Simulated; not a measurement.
GeBH₅SO: nudged elastic band

The run: nudged elastic band of GeBH₅SO, SMILES O[BH][GeH2][SH]. Method and program: RKS PBE0/def2-mTZVP.

It belongs to a series of runs on one base structure; here: band between the two ends.

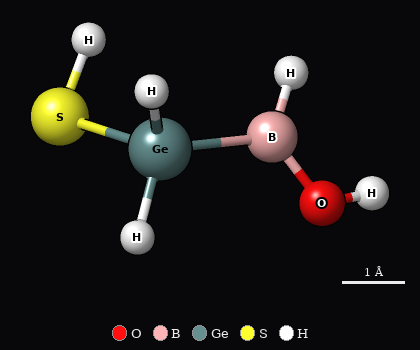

Fig. 1: The structure as given in the input (ball-and-stick view, seen at a tilt). Sticks mark near contacts. Bond lengths as drawn: B–Ge 2.07 Å, B–H 1.20 Å, B–O 1.35 Å, Ge–H 1.54 Å, Ge–S 2.25 Å, H–O 0.97 Å and H–S 1.35 Å.

Input file:
```yaml
crystal:
  periodic: [false, false, false]
  atoms:
    - { symbol: O, position_ang: [0.035592, 0.876062, -1.996509] }
    - { symbol: B, position_ang: [0.109464, 0.869579, -0.651126] }
    - { symbol: Ge, position_ang: [0.433861, -0.931689, 0.32459] }
    - { symbol: S, position_ang: [-1.303619, -1.255813, 1.718666] }
    - { symbol: H, position_ang: [-0.151499, 1.745511, -2.372206] }
    - { symbol: H, position_ang: [-0.04539, 1.887304, -0.030999] }
    - { symbol: H, position_ang: [1.735507, -0.952912, 1.156306] }
    - { symbol: H, position_ang: [0.402371, -2.180241, -0.573248] }
    - { symbol: H, position_ang: [-1.127785, -0.1041, 2.407426] }
basis:
  gaussian: { orbitals: def2-mTZVP }
hamiltonian:
  xc: pbe0
neb:
  order_check: false
  images: 6
  f_tol: 0.05
  max_iterations: 60
  initial_path: idpp
  climbing: false
  final_atoms:
    - { symbol: O, position_ang: [-0.76668712, 1.38420468, -0.70609772] }
    - { symbol: B, position_ang: [0.36562446, 0.66207744, -0.82740333] }
    - { symbol: Ge, position_ang: [0.58504627, -0.96041854, 0.4457271] }
    - { symbol: S, position_ang: [-1.18779478, -1.06038365, 1.81302213] }
    - { symbol: H, position_ang: [-0.82789368, 2.12789795, -1.3186366] }
    - { symbol: H, position_ang: [1.19145233, 0.9636862, -1.64455943] }
    - { symbol: H, position_ang: [1.85423501, -0.85779461, 1.31683751] }
    - { symbol: H, position_ang: [0.68606771, -2.29421493, -0.32463688] }
    - { symbol: H, position_ang: [-1.81154819, -0.01135354, 1.22864721] }
```

Machine: 2 threads of AMD EPYC (Zen 5), 24 GiB of memory available, shared host.

Launch command:
```bash
dft run input.yaml --threads 2 --pin off --max-ram 3072MiB --backend cpu --events-out ev --progress --plain --runs-dir out
```

Output:
```
Engine: dft, x86_64-unknown-linux-gnu
Functional definition: PBE0
  parameter a = 0.25
  parameter kappa = 0.804
  parameter beta = 0.06672455060314922
  exchange = (1 - a)*pbe_x(kappa = kappa, mu = beta*pi^2/3) + a*exact_x
  correlation = pbe_c(beta = beta)
1173 factors; integrals over basis functions are off by at most 4.6e-4 eV
mean field evaluation 1: about -70142.6974 eV, gradient 5.0e1 eV
mean field evaluation 2: about -70136.2309 eV, gradient 7.8e1 eV
mean field evaluation 4: about -70146.6921 eV, gradient 2.7e0 eV
mean field evaluation 8: about -70146.7298 eV, gradient 1.7e-1 eV
mean field evaluation 16: about -70146.7299 eV, gradient 8.1e-6 eV
mean field -70146.72987305 eV, -2577.8447756735 hartree, gradient 8.8e-6 eV, S^2 0.000000; 0 other end points of the search recorded, 0 dependent functions left out
the calculation of the forces begins
reference -70146.72990524 eV, -2577.8447768562 hartree; 33, 33 occupied and 83, 83 virtual orbitals, 1173 factors
1173 factors; integrals over basis functions are off by at most 5.0e-4 eV
mean field evaluation 32: about -70146.7497 eV, gradient 3.9e-5 eV
mean field -70146.74971564 eV, -2577.8455048751 hartree, gradient 4.0e-5 eV, S^2 0.000000; 0 other end points of the search recorded, 0 dependent functions left out
[... from here on the field's lines of each further geometry are left out, up to the last ...]
NEB iter   1: max|band force component| = 1.393e0 eV/Å  barrier→ = 0.1694 eV  barrier← = 0.1893 eV  Δτ_max = 0.1459 Å  (217 SCF iters)
NEB iter   2: max|band force component| = 4.677e-1 eV/Å  barrier→ = 0.0882 eV  barrier← = 0.1080 eV  Δτ_max = 0.1386 Å  (177 SCF iters)
NEB iter   3: max|band force component| = 3.042e-1 eV/Å  barrier→ = 0.0749 eV  barrier← = 0.0947 eV  Δτ_max = 0.0675 Å  (182 SCF iters)
NEB iter   4: max|band force component| = 7.248e-2 eV/Å  barrier→ = 0.0560 eV  barrier← = 0.0758 eV  Δτ_max = 0.0205 Å  (186 SCF iters)
NEB iter   5: max|band force component| = 5.842e-2 eV/Å  barrier→ = 0.0535 eV  barrier← = 0.0733 eV  Δτ_max = 0.0495 Å  (159 SCF iters)
NEB iter   6: max|band force component| = 1.667e-1 eV/Å  barrier→ = 0.0508 eV  barrier← = 0.0706 eV  Δτ_max = 0.0246 Å  (182 SCF iters)
NEB iter   7: max|band force component| = 9.047e-2 eV/Å  barrier→ = 0.0493 eV  barrier← = 0.0691 eV  Δτ_max = 0.0247 Å  (179 SCF iters)
the calculation of the forces begins
reference -70146.73245738 eV, -2577.8448706456 hartree; 33, 33 occupied and 83, 83 virtual orbitals, 1173 factors
1173 factors; integrals over basis functions are off by at most 5.9e-4 eV
mean field -70146.68202180 eV, -2577.8430171722 hartree, gradient 9.3e-6 eV, S^2 0.000000; 1 other end points of the search recorded, 0 dependent functions left out
the calculation of the forces begins
reference -70146.68205398 eV, -2577.8430183549 hartree; 33, 33 occupied and 83, 83 virtual orbitals, 1173 factors
NEB iter   8: max|band force component| = 3.774e-2 eV/Å  barrier→ = 0.0479 eV  barrier← = 0.0677 eV  Δτ_max = 0.0000 Å  (342 SCF iters)
```

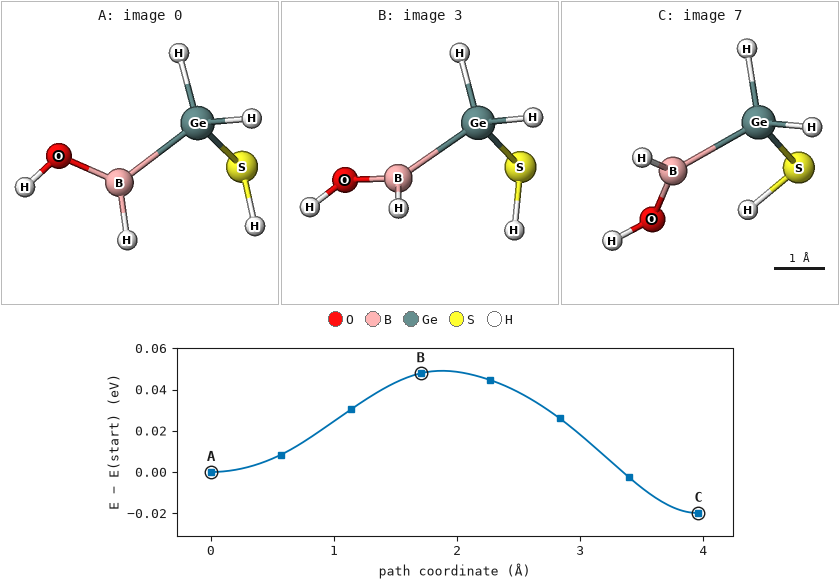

Fig. 2: Images of the last band (counted from 0; ball-and-stick, seen at a tilt) above the energy along the path; the line is a cubic interpolation that uses the forces. The highest image is number 3, 0.048 eV above the start and 0.068 eV above the end; the end lies 0.020 eV below the start. The path is 3.96 Å long. The band converged in 8 iterations.

```
Total energy: -70146.68205398 eV, -2577.8430183549 hartree
Atom 0 at    -0.621510     1.051869    -1.527363 Å, force    -0.011088     0.033877    -0.009828 eV/Å
Atom 1 at     0.312852     0.931285    -0.566043 Å, force     0.023365    -0.037511    -0.005836 eV/Å
Atom 2 at     0.551928    -0.946745     0.298132 Å, force    -0.010464    -0.007304    -0.011136 eV/Å
Atom 3 at    -1.315618    -1.517327     1.414037 Å, force    -0.013295     0.005302    -0.014355 eV/Å
Atom 4 at    -0.704851     1.947045    -1.879292 Å, force     0.000785    -0.011351    -0.007835 eV/Å
Atom 5 at     0.960277     1.884859    -0.228079 Å, force    -0.009961     0.008812     0.009873 eV/Å
Atom 6 at     1.752837    -1.021815     1.264845 Å, force     0.001887     0.010218     0.004436 eV/Å
Atom 7 at     0.698277    -2.084011    -0.730568 Å, force     0.006812     0.004271     0.007561 eV/Å
Atom 8 at    -1.545690    -0.291459     1.937230 Å, force     0.011960    -0.006314     0.027121 eV/Å
Dipole moment:     0.172338     0.712655    -0.282005 e Å
this run last wrote the band of iteration 8 to [file]
```

The last band as extended XYZ (Å, eV, eV/Å):
```
9
Properties=species:S:1:pos:R:3:forces:R:3 image=0 energy=-70146.72987
O     0.0356    0.8761   -1.9965    0.0021  -0.0019   0.0017
B     0.1095    0.8696   -0.6511    0.0022   0.0001  -0.0034
Ge    0.4339   -0.9317    0.3246   -0.0022  -0.0044   0.0012
S    -1.3036   -1.2558    1.7187    0.0045   0.0089   0.0020
H    -0.1515    1.7455   -2.3722   -0.0020   0.0011  -0.0005
H    -0.0454    1.8873   -0.0310   -0.0005   0.0005   0.0020
H     1.7355   -0.9529    1.1563   -0.0019   0.0006  -0.0022
H     0.4024   -2.1802   -0.5732    0.0012   0.0016   0.0003
H    -1.1278   -0.1041    2.4074   -0.0034  -0.0063  -0.0011
9
Properties=species:S:1:pos:R:3:forces:R:3 image=1 energy=-70146.72150
O    -0.1920    0.9023   -1.8960    0.0112   0.0274  -0.0150
B     0.1956    0.8912   -0.6062   -0.0056  -0.0239   0.0121
Ge    0.4961   -0.9444    0.3107   -0.0089   0.0009  -0.0055
S    -1.3274   -1.3088    1.5825   -0.0042   0.0037  -0.0029
H    -0.3753    1.7867   -2.2372    0.0045  -0.0087  -0.0145
H     0.3006    1.9212    0.0040   -0.0122   0.0016   0.0070
H     1.7465   -1.0057    1.2138    0.0028   0.0044   0.0008
H     0.5076   -2.1571   -0.6355   -0.0025   0.0003   0.0048
H    -1.2632   -0.1317    2.2469    0.0149  -0.0056   0.0133
9
Properties=species:S:1:pos:R:3:forces:R:3 image=2 energy=-70146.69955
O    -0.4224    0.9551   -1.7413    0.0025   0.0333  -0.0122
B     0.2612    0.9131   -0.5819    0.0156  -0.0291  -0.0034
Ge    0.5309   -0.9459    0.3045   -0.0099  -0.0042  -0.0150
S    -1.3247   -1.4066    1.4935   -0.0085   0.0078  -0.0040
H    -0.5623    1.8501   -2.0753    0.0053  -0.0140  -0.0211
H     0.6542    1.9290   -0.0753   -0.0237   0.0062   0.0210
H     1.7548   -1.0174    1.2424   -0.0007   0.0054   0.0045
H     0.6020   -2.1243   -0.6827    0.0008   0.0014   0.0032
H    -1.4053   -0.1994    2.0990    0.0185  -0.0067   0.0271
9
Properties=species:S:1:pos:R:3:forces:R:3 image=3 energy=-70146.68202
O    -0.6215    1.0519   -1.5274   -0.0111   0.0339  -0.0098
B     0.3129    0.9313   -0.5660    0.0234  -0.0375  -0.0058
Ge    0.5519   -0.9467    0.2981   -0.0105  -0.0073  -0.0111
S    -1.3156   -1.5173    1.4140   -0.0133   0.0053  -0.0144
H    -0.7049    1.9470   -1.8793    0.0008  -0.0114  -0.0078
H     0.9603    1.8849   -0.2281   -0.0100   0.0088   0.0099
H     1.7528   -1.0218    1.2648    0.0019   0.0102   0.0044
H     0.6983   -2.0840   -0.7306    0.0068   0.0043   0.0076
H    -1.5457   -0.2915    1.9372    0.0120  -0.0063   0.0271
9
Properties=species:S:1:pos:R:3:forces:R:3 image=4 energy=-70146.68527
O    -0.7691    1.1761   -1.2587   -0.0085   0.0306  -0.0126
B     0.3546    0.9405   -0.5559   -0.0199  -0.0082   0.0238
Ge    0.5729   -0.9502    0.2852   -0.0055  -0.0063  -0.0185
S    -1.3211   -1.6202    1.2905   -0.0058  -0.0039  -0.0214
H    -0.8157    2.0656   -1.6312   -0.0080  -0.0058   0.0059
H     1.1770    1.8063   -0.4269    0.0268  -0.0158  -0.0174
H     1.7346   -1.0275    1.2978    0.0062   0.0142   0.0110
H     0.8172   -2.0369   -0.7811    0.0092  -0.0014   0.0176
H    -1.6620   -0.4000    1.7634    0.0053  -0.0035   0.0116
9
Properties=species:S:1:pos:R:3:forces:R:3 image=5 energy=-70146.70378
O    -0.8417    1.3115   -0.9607    0.0027   0.0132   0.0262
B     0.3769    0.9372   -0.5257   -0.0053   0.0048  -0.0128
Ge    0.5886   -0.9740    0.2598   -0.0009  -0.0018   0.0057
S    -1.3091   -1.6940    1.2183   -0.0052  -0.0076  -0.0184
H    -0.8632    2.2032   -1.3303   -0.0158   0.0017   0.0121
H     1.3028    1.6990   -0.6010    0.0132  -0.0225  -0.0249
H     1.7341   -1.0574    1.2905    0.0044   0.0080   0.0101
H     0.8979   -2.0125   -0.8383    0.0091  -0.0002   0.0110
H    -1.7979   -0.4592    1.4703   -0.0024   0.0046  -0.0090
9
Properties=species:S:1:pos:R:3:forces:R:3 image=6 energy=-70146.73243
O    -0.8478    1.4171   -0.6428   -0.0053   0.0051   0.0208
B     0.4005    0.9341   -0.4858    0.0052  -0.0020  -0.0028
Ge    0.6039   -1.0025    0.2292    0.0050  -0.0049   0.0053
S    -1.3123   -1.7119    1.1533   -0.0018   0.0047  -0.0008
H    -0.8773    2.3155   -0.9950   -0.0065   0.0027   0.0194
H     1.3510    1.6155   -0.7583    0.0001  -0.0112  -0.0274
H     1.7291   -1.1244    1.2778    0.0026   0.0038   0.0051
H     0.9483   -1.9913   -0.9047    0.0073  -0.0017   0.0064
H    -1.9069   -0.4984    1.1092   -0.0065   0.0036  -0.0259
9
Properties=species:S:1:pos:R:3:forces:R:3 image=7 energy=-70146.74972
O    -0.7355    1.5300   -0.3439    0.0019   0.0027  -0.0006
B     0.4286    0.8798   -0.5448   -0.0020  -0.0052   0.0017
Ge    0.5673   -1.0496    0.2033   -0.0021   0.0051  -0.0010
S    -1.3384   -1.5588    1.2670   -0.0049   0.0074  -0.0022
H    -0.7569    2.4231   -0.7098    0.0006  -0.0021   0.0001
H     1.3266    1.4144   -1.1351   -0.0001   0.0028  -0.0009
H     1.7302   -1.2107    1.2044   -0.0017  -0.0004   0.0003
H     0.7993   -2.0905   -0.9127   -0.0008  -0.0002   0.0011
H    -1.9327   -0.3840    0.9546    0.0092  -0.0101   0.0014
```

Results in brief:

- outcome: converged
- highest image above the start: 0.048 eV
- highest image above the end: 0.068 eV
- wall time: 72 s (CPU time 2.3 min)
- peak memory: 0.29 GiB

Whether the highest image is a saddle point, and of what order, was not checked.
